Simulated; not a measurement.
CH$_{4}$GeN$_{2}$: single-point calculation

CH$_{4}$GeN$_{2}$, SMILES [NH2][GeH].C#N, computed with BLYP/def2-TZVP, RKS.

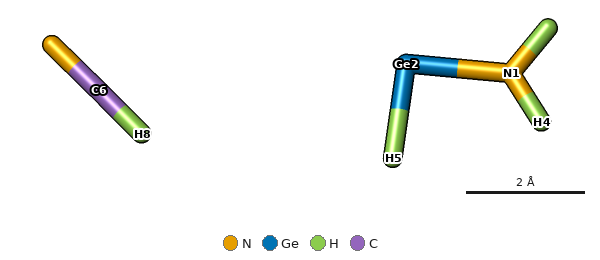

Figure 1. The structure as given in the input (stick view, seen at a tilt; atoms are numbered from 1 in the order of the input). Sticks mark near contacts. Bond lengths as drawn: C–H 1.06 Å, C–N 1.14 Å, Ge–H 1.67 Å, Ge–N 1.80 Å and H–N 1.01 Å.

## Input file
```yaml
crystal:
  periodic: [false, false, false]
  atoms:
    - symbol: "N"
      position_ang: [0.195790, -2.099950, 0.836390]
    - symbol: Ge
      position_ang: [0.443760, -0.424820, 0.231710]
    - symbol: H
      position_ang: [0.932600, -2.636610, 1.270830]
    - symbol: H
      position_ang: [-0.646880, -2.652550, 0.804290]
    - symbol: H
      position_ang: [-1.146330, -0.331640, -0.281510]
    - symbol: C
      position_ang: [0.107530, 4.508580, -1.587830]
    - symbol: N
      position_ang: [0.907120, 5.316370, -1.652460]
    - symbol: H
      position_ang: [-0.645930, 3.761990, -1.533100]
basis:
  gaussian: {orbitals: def2-TZVP}
hamiltonian: {xc: {name: BLYP}}
```

Launched with:
```bash
dft run molecule.yaml --threads 1 --pin off --max-ram 2610MiB --events-out events.jsonl --progress --plain --runs-dir runs
```

## Log
```
Functional definition: BLYP
  name "BLYP"
  parameter beta = 0.0042
  parameter a = 0.04918
  parameter b = 0.132
  parameter c = 0.2533
  parameter d = 0.349
  exchange = b88_x(beta = beta)
  correlation = lyp_c(a = a, b = b, c = c, d = d)
1024 factors; their error is unknown
mean field evaluation 1: about -60584.3532 eV, gradient 9.5e1 eV
mean field evaluation 2: about -60498.3831 eV, gradient 1.8e2 eV
mean field evaluation 4: about -60598.7451 eV, gradient 3.6e1 eV
mean field evaluation 8: about -60601.4114 eV, gradient 2.5e-1 eV
mean field evaluation 16: about -60601.3869 eV, gradient 6.3e-4 eV
mean field -60601.38691430 eV, -2227.0598920053 hartree, gradient 4.4e-5 eV, S^2 0.000000; 0 other end points of the search recorded, 0 dependent functions left out
reference -60601.38729230 eV, -2227.0599058963 hartree; 28, 28 occupied and 137, 137 virtual orbitals, 1024 factors
Total energy: -60601.38729230 eV, -2227.0599058963 hartree
```

## Key numbers

- outcome: converged
- total energy: −2227.059906 hartree
- basis functions: 165
- SCF solution under orbital rotations: stable
- hardware: 1 thread of Intel Xeon @ 2.70GHz, 189 GiB of memory available, shared host
- wall time: 2.5 s
- peak memory: 0.16 GiB
